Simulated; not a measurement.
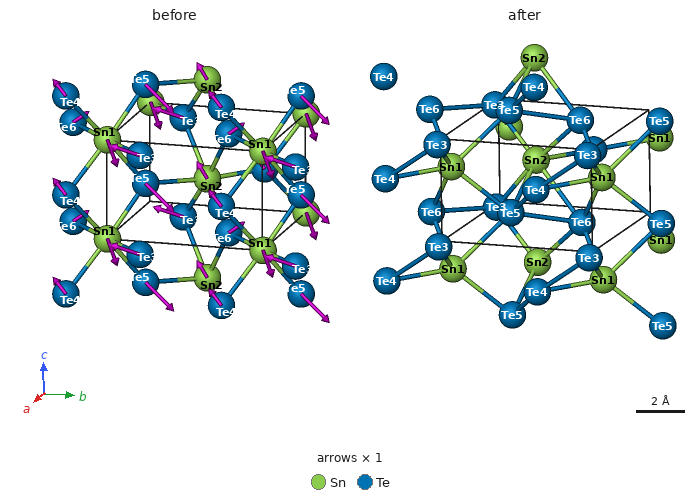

The structure of solid SnTe2 (built on the rutile type) before (left) and after (right) a relaxation, at one scale. The purple arrows give the displacements (the part carried along by the change of the cell is left out), at their true length.

A ball-and-stick model of the cell of the calculation, seen slightly off an axis.

Case: shaken.

Method: DFT, PBEsol, plane waves, PAW. Set-up: plane-wave cutoff 420 eV; k-point mesh 4 × 4 × 4; occupations fermi dirac; smearing width 0.05 eV; no spin polarisation; cell and atoms relaxed; force threshold 0.01 eV/Å; at most 120 steps.

What changed between the two?

Answer. Over 33 accepted moves (37 points after the start) the energy falls by 217 meV per atom. Largest force component: 1.1 eV/Å at the start, 0.0076 eV/Å at the end. Pressure: 2.42 GPa at the start and 0.01 GPa at the end. The line search rejected the trial steps at points 12, 22, 25 of the run. The SCF was repeated once at an unchanged geometry on a basis and grid sized afresh for the cell, which shifted the energy by 0.1 meV per atom at most. The largest move relative to the cell is that of Te5, 1.77 Å along [1 3 −3]. By element the largest moves are Te 1.77 Å, Sn 1.37 Å. Cell: a 6.927 → 6.844 Å (−1.2 %), b 6.796 → 6.428 Å (−5.4 %), c 4.290 → 4.401 Å (+2.6 %), α 90.5° → 93.0°, β 89.9° → 92.5°, γ 89.6° → 101.0°. Volume −6.2 %. Near-neighbour distances that change, for instance: Sn1–Te4 2.949 → 5.083 Å, Te4–Te5 4.911 → 2.785 Å, Sn1–Te6 5.181 → 3.232 Å, Te3–Te6 4.852 → 3.192 Å. New bonds form: Sn1–Te6 (5.18 → 3.23 Å), Te4–Te5 (4.91 → 2.79 Å). Bonds break: Sn1–Te4 (2.95 → 5.08 Å). Among the angles between lasting bonds that change: Te3–Sn1–Te6 178.9° → 101.2°, Sn1–Te5–Sn2 134.6° → 86.0°, Te4–Sn1–Te5 84.5° → 132.3°. The space group stays P1 (No. 1). The run took 13 min on 2 threads of Intel(R) Xeon(R) Platinum 8259CL CPU @ 2.50GHz (Skylake/Cascade Lake), on a shared host, peak memory 0.77 GiB.
